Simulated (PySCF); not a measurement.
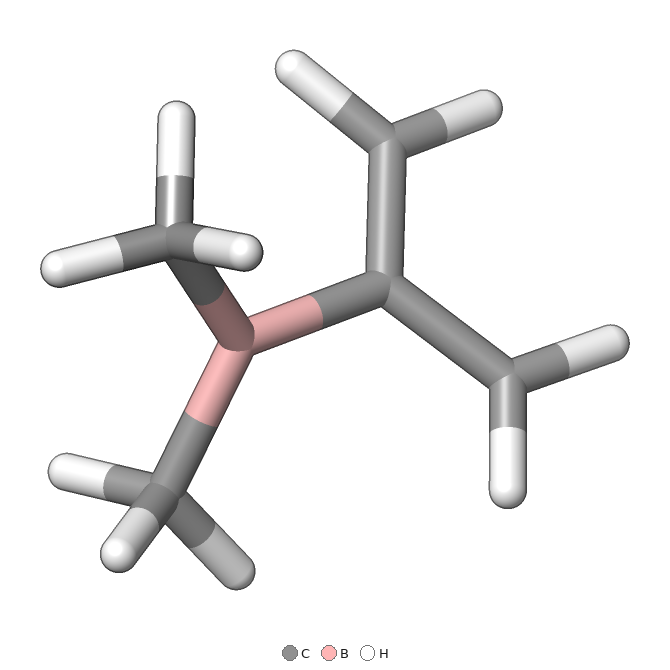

Charge 0, doublet. The geometry was computed by an optimisation with GFN2-xTB. No frequency run is at hand to confirm it as a minimum. Method: UKS B3LYP, pcH-1 on B C H, non-relativistic (PySCF 2.14.0).

### Estimate the ⟨S²⟩ of the determinant.

0.780.

### What is the isotropic g value?

2.00261.

The geometry is semi-empirical. Around B such bond lengths and angles can be off by a tenth of an ångström or more and by several degrees, and values that hang on the shape move with them.

Cost: the PySCF run behind this (16 atoms in its input) took 22 s of wall time on one thread of AMD EPYC 9B45, with a peak memory of 0.92 GiB. The host was shared with other jobs.
